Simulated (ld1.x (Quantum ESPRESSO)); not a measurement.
# Ytterbium: generating and testing a PAW potential

Aim: build the potential from the settings below, then test how well it stands in for the atom: other configurations, scattering, ghost states and the plane-wave cutoff that it needs.

Program: ld1.x (Quantum ESPRESSO) 7.5. Reference atom: PBEsol, scalar-relativistic, spherical and spin-unpolarised. All values are calculated.

## 1. The atom and the settings

Typed settings, in words:

```
element                 : ytterbium (Yb, Z = 70)
type                    : PAW
frozen core             : [Kr] 4d10
valence charge          : 24
reference configuration : 4f14 5s2 5p6 5d0 6s1 6p1
partial waves           : 5s (bound): rcut 1.55, rcutus 2.00 bohr; 6s (bound): rcut 1.55, rcutus 2.00 bohr; 5p (bound): rcut 2.40, rcutus 2.95 bohr; 6p (bound): rcut 2.40, rcutus 2.95 bohr; 5d (bound, empty): rcut 1.55, rcutus 1.95 bohr; 5d channel at 3.05 Ry: rcut 1.55, rcutus 1.95 bohr; 4f (bound): rcut 0.60, rcutus 0.75 bohr; 4f channel at 0.05 Ry: rcut 0.60, rcutus 0.75 bohr
local potential         : all-electron potential smoothed inside 2.35 bohr (lloc = -1)
core correction         : Bessel-smoothed model core, default radius (core density twice the valence density)
augmentation charge     : BESSEL, radius 0.50 bohr
```

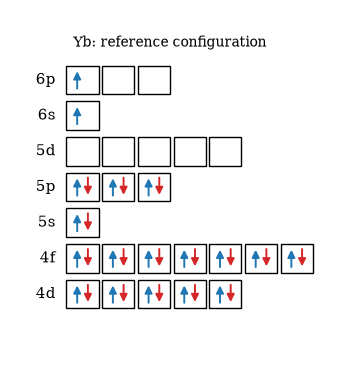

The outer shells as boxes. The arrows follow Hund's rule for the drawing; the calculation itself is spin-unpolarised.

An earlier all-electron run gives the scale for the radii.

All-electron outer shells of the reference configuration (PBEsol, scalar-relativistic, ld1.x):

```
shell  level (eV)  outermost node (bohr)  outermost maximum (bohr)
   4p     -339.48                   0.26                      0.48
   4d     -179.38                   0.24                      0.49
   5s      -56.62                   0.58                      1.07
   5p      -29.10                   0.62                      1.24
   6s       -4.82                   1.46                      3.20
   4f       -4.65                      –                      0.49
   6p       -1.79                   1.80                      4.54
   5d       -1.76                   0.70                      2.02
```

## 2. The generation run

File Yb.in:

```
 &input
   title='Yb', zed=70., rel=1, dft='PBESOL', iswitch=3,
   config='[Xe] 4f14 5d0 6s1 6p1',
   nld=4, rlderiv=3.20, eminld=-6.0, emaxld=5.0, deld=0.02
 /
 &inputp
   pseudotype=3, lpaw=.true., tm=.true., lloc=-1, rcloc=2.35,
   nlcc=.true., new_core_ps=.true.,
   which_augfun='BESSEL', rmatch_augfun=0.50,
   file_pseudopw='Yb.UPF', file_wfcaegen='ae.wfc', file_wfcncgen='nc.wfc', file_beta='beta', file_chi='chi', file_wfcusgen='us.wfc'
 /
8
5S  1  0   2.00   0.00  1.55  2.00  0.0
6S  2  0   1.00   0.00  1.55  2.00  0.0
5P  2  1   6.00   0.00  2.40  2.95  0.0
6P  3  1   1.00   0.00  2.40  2.95  0.0
5D  3  2   0.00   0.00  1.55  1.95  0.0
5D  3  2   0.00   3.05  1.55  1.95  0.0
4F  4  3  14.00   0.00  0.60  0.75  0.0
4F  4  3   0.00   0.05  0.60  0.75  0.0
 &test
   configts(1)='4f14 5s2 5p6 5d0 6s1 6p1'
 /
```

Launch:

```sh
$ ld1.x < Yb.in > Yb.out
```

What the program wrote to Yb.out (without the banner and most projector matrices):

```text
     Program LD1 v.7.5
     --------------------------- All-electron run ----------------------------

     Yb
     scalar relativistic calculation

     atomic number is 70.00
     dft =PBESOL   lsd =0 sic =0 latt =0  beta=0.20 tr2=1.0E-14
     Exchange-correlation= PBESOL
                           (   1   4  10   8   0   0   0)
     mesh =1269 r(mesh) =  99.63413 a.u. xmin = -7.00 dx = 0.01250
     1 Ry =  13.60569312 eV, c = 137.03599908

     n l     nl                  e(Ry)          e(Ha)          e(eV)
     1 0     1S 1( 2.00)     -4499.8590     -2249.9295    -61223.7013
     2 0     2S 1( 2.00)      -762.5038      -381.2519    -10374.3932
     2 1     2P 1( 6.00)      -672.0711      -336.0355     -9143.9929
     3 0     3S 1( 2.00)      -171.9383       -85.9692     -2339.3400
     3 1     3P 1( 6.00)      -144.6839       -72.3419     -1968.5241
     4 0     4S 1( 2.00)       -33.8970       -16.9485      -461.1920
     4 1     4P 1( 6.00)       -24.9515       -12.4757      -339.4823
     3 2     3D 1(10.00)      -111.5029       -55.7514     -1517.0738
     5 0     5S 1( 2.00)        -4.1618        -2.0809       -56.6242
     5 1     5P 1( 6.00)        -2.1387        -1.0693       -29.0978
     4 2     4D 1(10.00)       -13.1841        -6.5920      -179.3782
     4 3     4F 1(14.00)        -0.3416        -0.1708        -4.6481
     5 2     5D 1( 0.00)        -0.1291        -0.0645        -1.7564
     6 0     6S 1( 1.00)        -0.3545        -0.1773        -4.8235
     6 1     6P 1( 1.00)        -0.1317        -0.0658        -1.7914

     final scf error:  1.7E-15 reached in  40 iterations

     Etot =  -28110.659875 Ry,  -14055.329938 Ha, -382465.011746 eV

     Ekin =   30635.987960 Ry,   15317.993980 Ha,  416823.850703 eV
     Encl =  -69203.345862 Ry,  -34601.672931 Ha, -941559.486879 eV
     Eh   =   11033.414029 Ry,    5516.707015 Ha,  150117.245381 eV
     Exc  =    -576.716003 Ry,    -288.358001 Ha,   -7846.620951 eV

     normalization and overlap integrals

     s(1S/1S) =  1.000000  <r> =   0.0197  <r2> =    0.0005  r(max) =   0.0123
     s(2S/2S) =  1.000000  <r> =   0.0833  <r2> =    0.0082  r(max) =   0.0708
     s(2P/2P) =  1.000000  <r> =   0.0742  <r2> =    0.0067  r(max) =   0.0572
     s(3S/3S) =  1.000000  <r> =   0.2168  <r2> =    0.0537  r(max) =   0.1997
     s(3P/3P) =  1.000000  <r> =   0.2163  <r2> =    0.0542  r(max) =   0.1972
     s(4S/4S) =  1.000000  <r> =   0.4880  <r2> =    0.2689  r(max) =   0.4557
     s(4P/4P) =  1.000000  <r> =   0.5184  <r2> =    0.3059  r(max) =   0.4790
     s(3D/3D) =  1.000000  <r> =   0.1961  <r2> =    0.0451  r(max) =   0.1595
     s(5S/5S) =  1.000000  <r> =   1.2078  <r2> =    1.6454  r(max) =   1.0661
     s(5P/5P) =  1.000000  <r> =   1.4475  <r2> =    2.3936  r(max) =   1.2386
     s(4D/4D) =  1.000000  <r> =   0.5602  <r2> =    0.3647  r(max) =   0.4912
     s(4F/4F) =  1.000000  <r> =   0.7879  <r2> =    0.8702  r(max) =   0.4851
     s(5D/5D) =  1.000000  <r> =   3.3248  <r2> =   14.2942  r(max) =   2.0168
     s(6S/6S) =  1.000000  <r> =   3.8223  <r2> =   16.6695  r(max) =   3.2027
     s(6P/6P) =  1.000000  <r> =   5.4647  <r2> =   34.3059  r(max) =   4.5449

     ------------------------ End of All-electron run ------------------------

     --------------------- Generating PAW atomic setup --------------------

      Generating local potential from pseudized AE potential:
      Matching radius rcloc =   2.3500

      Local pseudo, rcloc= 2.343 Estimated cut-off energy=     4.53 Ry

      Computing core charge for nlcc:

       r > 0.60 : true rho core
      Core charge pseudized with two Bessel functions
      Integrated core pseudo-charge :  26.35
      Wfc-us  5S rcutus= 2.017  Estimated cut-off energy=    13.64 Ry
      Wfc-us  6S rcutus= 2.017  Estimated cut-off energy=    27.64 Ry
      Wfc-us  5P rcutus= 2.934  Estimated cut-off energy=    10.28 Ry
      Wfc-us  6P rcutus= 2.934  Estimated cut-off energy=    19.32 Ry
      Wfc-us  5D rcutus= 1.967  Estimated cut-off energy=    28.59 Ry
      Wfc-us  5D rcutus= 1.967  Estimated cut-off energy=    42.97 Ry
      Wfc-us  4F rcutus= 0.742  Estimated cut-off energy=   282.88 Ry
      Wfc-us  4F rcutus= 0.742  Estimated cut-off energy=   284.45 Ry

     Required augmentation: BESSEL   radius:    0.500000
     Suggested rho cutoff for augmentation: 609.61 Ry

     Estimated PAW energy =-1002.544465 Ryd

     The PAW screened D coefficients
     1.21204     1.18918     0.00000     0.00000     0.00000     0.00000
     0.00000     0.00000
     1.18918     0.43534     0.00000     0.00000     0.00000     0.00000
     0.00000     0.00000
     0.00000     0.00000    -1.58533     0.33607     0.00000     0.00000
     0.00000     0.00000
     0.00000     0.00000     0.33607     0.03278     0.00000     0.00000
     0.00000     0.00000
     0.00000     0.00000     0.00000     0.00000    -0.14040    -0.20920
     0.00000     0.00000
     0.00000     0.00000     0.00000     0.00000    -0.20920    -0.34073
     0.00000     0.00000
     0.00000     0.00000     0.00000     0.00000     0.00000     0.00000
   -21.62200   -13.91983
     0.00000     0.00000     0.00000     0.00000     0.00000     0.00000
   -13.91983    -8.98161

     The PAW descreened D coefficients (US)
    -8.94464    -7.10598     0.00000     0.00000     0.00000     0.00000
     0.00000     0.00000
    -7.10598    -4.16791     0.00000     0.00000     0.00000     0.00000
     0.00000     0.00000
     0.00000     0.00000    23.34027    -8.57544     0.00000     0.00000
     0.00000     0.00000
     0.00000     0.00000    -8.57544   -14.05779     0.00000     0.00000
     0.00000     0.00000
     0.00000     0.00000     0.00000     0.00000    -0.53564    -0.77379
     0.00000     0.00000
     0.00000     0.00000     0.00000     0.00000    -0.77379    -1.23694
     0.00000     0.00000
     0.00000     0.00000     0.00000     0.00000     0.00000     0.00000
   -14.39614    -9.20942
     0.00000     0.00000     0.00000     0.00000     0.00000     0.00000
    -9.20942    -5.90193

     ------------------- End of pseudopotential generation -------------------

     [... the all-electron block is printed once more ...]


     Computing logarithmic derivative in   3.18284
     Computing logarithmic derivative in   3.18284
     Computing the partial wave expansion
     R is outside the sphere for l=    0 j= 0.00
     R is outside the sphere for l=    0 j= 0.00
     R is outside the sphere for l=    1 j= 0.00
     R is outside the sphere for l=    1 j= 0.00
     R is outside the sphere for l=    2 j= 0.00
     R is outside the sphere for l=    2 j= 0.00
     R is outside the sphere for l=    3 j= 0.00
     R is outside the sphere for l=    3 j= 0.00

     ---------------------- Testing the pseudopotential ----------------------

     Yb
     scalar relativistic calculation

     atomic number is 70.00   valence charge is 24.00
     dft = SLA  PW   PSX  PSC   lsd =0 sic =0 latt =0  beta=0.20 tr2=1.0E-14
     mesh =1269 r(mesh) =  99.63413 xmin = -7.00 dx = 0.01250

     n l     nl             e AE (Ry)        e PS (Ry)    De AE-PS (Ry)
     4 3     4F   1(14.00)       -0.34163       -0.34154       -0.00009
     1 0     5S   1( 2.00)       -4.16181       -4.16173       -0.00008
     2 1     5P   1( 6.00)       -2.13865       -2.13842       -0.00024
     3 2     5D   1( 0.00)       -0.12909       -0.12903       -0.00006
     2 0     6S   1( 1.00)       -0.35452       -0.35449       -0.00002
     3 1     6P   1( 1.00)       -0.13167       -0.13171        0.00004

     eps = 1.9E-15  iter = 20

     Etot =  -28110.659875 Ry,  -14055.329938 Ha, -382465.011746 eV
     Etotps = -1002.544493 Ry,    -501.272246 Ha,  -13640.312713 eV

     Ekin =     892.913447 Ry,     446.456724 Ha,   12148.706348 eV
     Encl =   -1795.759997 Ry,    -897.879998 Ha,  -24432.559440 eV
     Ehrt =     477.018044 Ry,     238.509022 Ha,    6490.161117 eV
     Ecxc =    -576.715987 Ry,    -288.357993 Ha,   -7846.620737 eV
     (Ecc =    -110.066665 Ry,     -55.033332 Ha,   -1497.533265 eV)

     ---------------------- End of pseudopotential test ----------------------
```

Run time: 5.6 s. Hardware: 1 thread of Neoverse-V1, shared host. This counts the later configuration tests of the new file too.

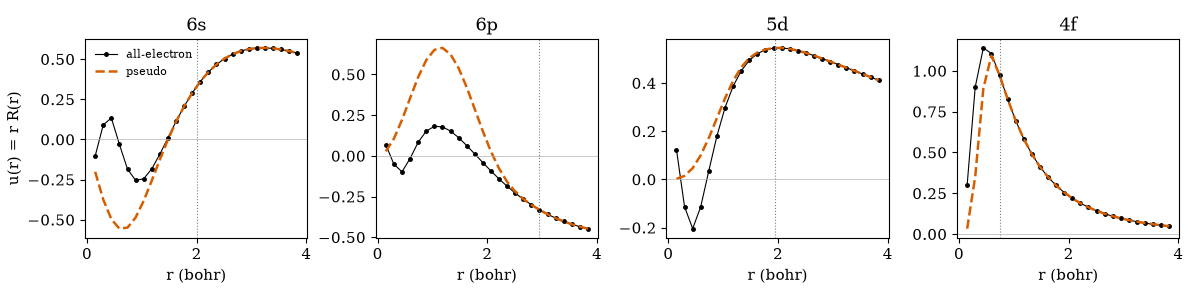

All-electron and pseudo partial waves (6s, 6p, 5d, 4f), with the matching radii dotted. The curves join 26 sampled radii, too few to resolve the innermost nodes.

## 3. Configuration tests

File Yb.test.in:

```
 &input
   title='Yb', zed=70., rel=1, dft='PBESOL', iswitch=2,
   config='[Xe] 4f14 5d0 6s1 6p1'
 /
 &test
   file_pseudo='Yb.UPF', nconf=8,
   configts(1)='4f14 5s2 5p6 5d0 6s1 6p1',
   configts(2)='4f14 5s2 5p6 5d0 6s2 6p0',
   configts(3)='4f14 5s2 5p6 5d0 6s1 6p0',
   configts(4)='4f14 5s2 5p6 5d0 6s0 6p0',
   configts(5)='4f14 5s2 5p6 5d1 6s0 6p0',
   configts(6)='4f13 5s2 5p6 5d1 6s2 6p0',
   configts(7)='4f14 5s2 5p5 5d0 6s2 6p0',
   configts(8)='4f13 5s2 5p6 5d0 6s2 6p0'
 /
```

Launch:

```sh
$ ld1.x < Yb.test.in > Yb.test.out
```

Yb.test.out, the pseudopotential blocks, each with the warnings that came before it:

```text
     ---------------------- Testing the pseudopotential ----------------------

     Yb
     scalar relativistic calculation

     atomic number is 70.00   valence charge is 24.00
     dft =SLA  PW   PSX  PSC   lsd =0 sic =0 latt =0  beta=0.20 tr2=1.0E-14
     mesh =1269 r(mesh) =  99.63413 xmin = -7.00 dx = 0.01250

     n l     nl             e AE (Ry)        e PS (Ry)    De AE-PS (Ry)
     4 3     4F   1(14.00)       -0.34163       -0.34154       -0.00009
     1 0     5S   1( 2.00)       -4.16181       -4.16173       -0.00008
     2 1     5P   1( 6.00)       -2.13865       -2.13842       -0.00024
     3 2     5D   1( 0.00)       -0.12909       -0.12903       -0.00006
     2 0     6S   1( 1.00)       -0.35452       -0.35449       -0.00002
     3 1     6P   1( 1.00)       -0.13167       -0.13171        0.00004

     eps = 8.0E-15  iter = 19

     Etot =  -28110.659875 Ry,  -14055.329938 Ha, -382465.011745 eV
     Etotps = -1002.544493 Ry,    -501.272246 Ha,  -13640.312710 eV

     Ekin =     892.913472 Ry,     446.456736 Ha,   12148.706692 eV
     Encl =   -1795.760005 Ry,    -897.880002 Ha,  -24432.559546 eV
     Ehrt =     477.018026 Ry,     238.509013 Ha,    6490.160874 eV
     Ecxc =    -576.715986 Ry,    -288.357993 Ha,   -7846.620730 eV
     (Ecc =    -110.066665 Ry,     -55.033332 Ha,   -1497.533265 eV)

     ---------------------- End of pseudopotential test ----------------------

     ---------------------- Testing the pseudopotential ----------------------

     Yb
     [...]
     n l     nl             e AE (Ry)        e PS (Ry)    De AE-PS (Ry)
     4 3     4F   1(14.00)       -0.22488       -0.25280        0.02793  !
     1 0     5S   1( 2.00)       -4.04038       -4.06598        0.02560  !
     2 1     5P   1( 6.00)       -2.01824       -2.06022        0.04198  !
     3 2     5D   1( 0.00)       -0.04986       -0.05349        0.00363
     2 0     6S   1( 2.00)       -0.28930       -0.29321        0.00390
     3 1     6P   1( 0.00)       -0.07968       -0.08968        0.01000  !

     eps = 5.3E-15  iter = 32

     Etot =  -28110.876065 Ry,  -14055.438033 Ha, -382467.953163 eV
     Etotps = -1002.761493 Ry,    -501.380747 Ha,  -13643.265152 eV
     dEtot_ae =      -0.216190 Ry
     dEtot_ps =      -0.217000 Ry,   Delta E=       0.000810 Ry

     [...]
     ---------------------- End of pseudopotential test ----------------------

     Warning: n=4, l=3 expected 0 nodes, found 1
     ---------------------- Testing the pseudopotential ----------------------

     Yb
     [...]
     n l     nl             e AE (Ry)        e PS (Ry)    De AE-PS (Ry)
     4 3     4F   1(14.00)       -0.72019       -0.75882        0.03863  !
     1 0     5S   1( 2.00)       -4.54179       -4.57366        0.03187  !
     2 1     5P   1( 6.00)       -2.51872       -2.55031        0.03159  !
     3 2     5D   1( 0.00)       -0.47562       -0.48710        0.01148  !
     2 0     6S   1( 1.00)       -0.68059       -0.68849        0.00790  !
     3 1     6P   1( 0.00)       -0.40311       -0.41799        0.01488  !

     eps = 9.8E-15  iter = 39

     Etot =  -28110.395071 Ry,  -14055.197535 Ha, -382461.408896 eV
     Etotps = -1002.274762 Ry,    -501.137381 Ha,  -13636.642841 eV
     dEtot_ae =       0.264805 Ry
     dEtot_ps =       0.269730 Ry,   Delta E=      -0.004926 Ry

     [...]
     ---------------------- End of pseudopotential test ----------------------

     Warning: n=1, l=0 expected 0 nodes, found 1
     ---------------------- Testing the pseudopotential ----------------------

     Yb
     [...]
     n l     nl             e AE (Ry)        e PS (Ry)    De AE-PS (Ry)
     4 3     4F   1(14.00)       -1.29810       -1.36094        0.06285  !
     1 0     5S   1( 2.00)       -5.12795       -5.18097        0.05302  !
     2 1     5P   1( 6.00)       -3.10080       -3.09351       -0.00729  !
     3 2     5D   1( 0.00)       -0.97780       -1.00473        0.02693  !
     2 0     6S   1( 0.00)       -1.10689       -1.19615        0.08926  !
     3 1     6P   1( 0.00)       -0.75592       -0.66154       -0.09438  !

     eps = 9.2E-16  iter = 26

     Etot =  -28109.503842 Ry,  -14054.751921 Ha, -382449.283110 eV
     Etotps = -1001.364429 Ry,    -500.682214 Ha,  -13624.257124 eV
     dEtot_ae =       1.156033 Ry
     dEtot_ps =       1.180064 Ry,   Delta E=      -0.024030 Ry

     [...]
     ---------------------- End of pseudopotential test ----------------------

     Warning: n=2, l=1 expected 0 nodes, found 1
     Warning: n=3, l=1 expected 1 nodes, found 2
     ---------------------- Testing the pseudopotential ----------------------

     Yb
     [...]
     n l     nl             e AE (Ry)        e PS (Ry)    De AE-PS (Ry)
     4 3     4F   1(14.00)       -0.61333       -0.64237        0.02904  !
     1 0     5S   1( 2.00)       -4.42662       -4.44685        0.02023  !
     2 1     5P   1( 6.00)       -2.41059       -2.39505       -0.01554  !
     3 2     5D   1( 1.00)       -0.40779       -0.41431        0.00652  !
     2 0     6S   1( 0.00)       -0.62889       -0.68243        0.05354  !
     3 1     6P   1( 0.00)       -0.36836       -0.36836        0.00000

     eps = 8.8E-15  iter = 36

     Etot =  -28110.181658 Ry,  -14055.090829 Ha, -382458.505270 eV
     Etotps = -1002.057942 Ry,    -501.028971 Ha,  -13633.692853 eV
     dEtot_ae =       0.478217 Ry
     dEtot_ps =       0.486551 Ry,   Delta E=      -0.008333 Ry

     [...]
     ---------------------- End of pseudopotential test ----------------------
```

3 tests gave no usable energy difference (4f13 5s2 5p6 5d1 6s2 6p0; 4f14 5s2 5p5 5d0 6s2 6p0; 4f13 5s2 5p6 5d0 6s2 6p0); the test run stopped with "negative rho".

The tests as a table, with energies relative to 4f14 5s2 5p6 5d0 6s1 6p1. A star marks tests that logged a warning. The frozen-core shift comes from a second all-electron run, not shown, with the core orbitals held at their reference shape; it is that run's ΔE less the relaxed one.

| valence configuration | charge | ΔE all-electron (eV) | error AE − PS (meV) | frozen-core shift (meV) |
| --- | --- | --- | --- | --- |
| 4f14 5s2 5p6 5d0 6s2 6p0 | 0 | -2.941 | +11 | -1.8 |
| 4f14 5s2 5p6 5d0 6s1 6p0 * | +1 | 3.603 | -67 | +1.9 |
| 4f14 5s2 5p6 5d0 6s0 6p0 * | +2 | 15.729 | -327 | +7.9 |
| 4f14 5s2 5p6 5d1 6s0 6p0 * | +1 | 6.506 | -113 | +4.1 |

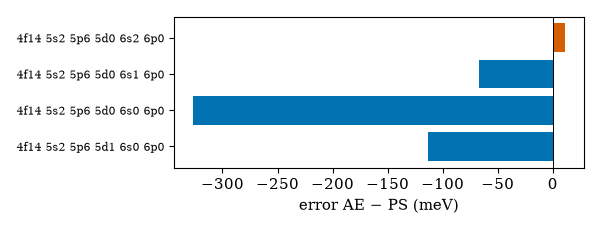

Error of the potential in each test configuration.

## 4. Logarithmic derivatives

Taken from the files of the generation run. The phase is arctan(r·u′/u) with u = r·R, unwrapped, with energies in Ry. A pole is an energy at which the radial function vanishes at the test radius. The pseudo phase is shifted by a multiple of π to meet the all-electron one at the reference energy. Levels narrower than the energy grid can be missing from the poles. Left out: s, p, where the overlap operator is not positive , so their phases aren't trusted. The last column is the largest difference on the grid between −1 and +1 Ry.

| channel | radius (bohr) | reference (Ry) | poles AE | poles PS | window around the reference with phases within 0.05 rad (Ry) | largest difference near zero (rad) |
| --- | --- | --- | --- | --- | --- | --- |
| d | 3.18 | -0.13 | 0.42, 4.66 | 0.42, 4.66 | the whole range | 0.000 |
| f | 3.18 | -0.34 | -0.33, 2.95 | -0.33, 2.96 | below 4.6 | 0.000 |

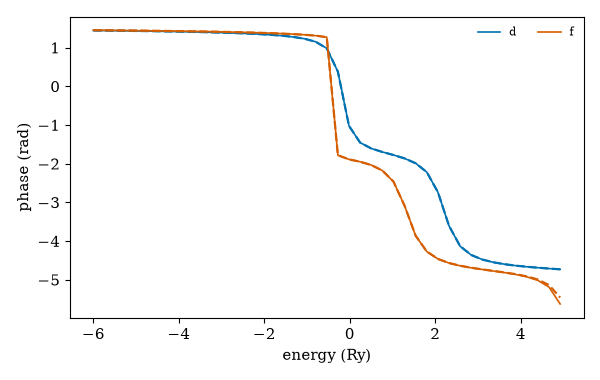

All-electron (solid) and pseudo (dashed) phases against energy.

## 5. Cutoff and ghost test in a Bessel basis

This step uses the generator's waves and projectors in a separate script. Basis: spherical Bessel functions vanishing at 20 bohr, q² up to the cutoff; potential fixed at the reference.

No cutoffs are read. The overlap operator is not positive in s, p (lowest eigenvalue -11.931), so the test is not defined there. The ghost test is not conclusive.

## 6. What came out

| quantity | value |
| --- | --- |
| cutoffs | not determined |
| bound ghosts | not determined |
| largest test error (AE − PS) | -327 meV, for 4f14 5s2 5p6 5d0 6s0 6p0 (one of 3 tests with a warning) (3 tests unsolved) |
| largest phase difference near zero energy, channels read | 0.000 rad |
| lowest eigenvalue of the overlap (Bessel basis) | -11.931 (p) |

**Reading.** The overlap operator is not positive definite in s, p, so a plane-wave run would break down once the basis is large enough. The worst unpolarised test, 4f14 5s2 5p6 5d0 6s0 6p0, is off by 327 meV on 15.7 eV; by total energies transferability rates as poor. Freezing the core alone would shift it much less, so the error comes from the pseudisation. The test run broke off, so later configurations gave nothing; the verdict rests on few tests. No cutoffs are read. Ghosts could not be judged. Near zero energy the phases of the channels with partial waves that could be evaluated agree within 0.001 rad. All of this concerns the isolated atom, not yet a solid.
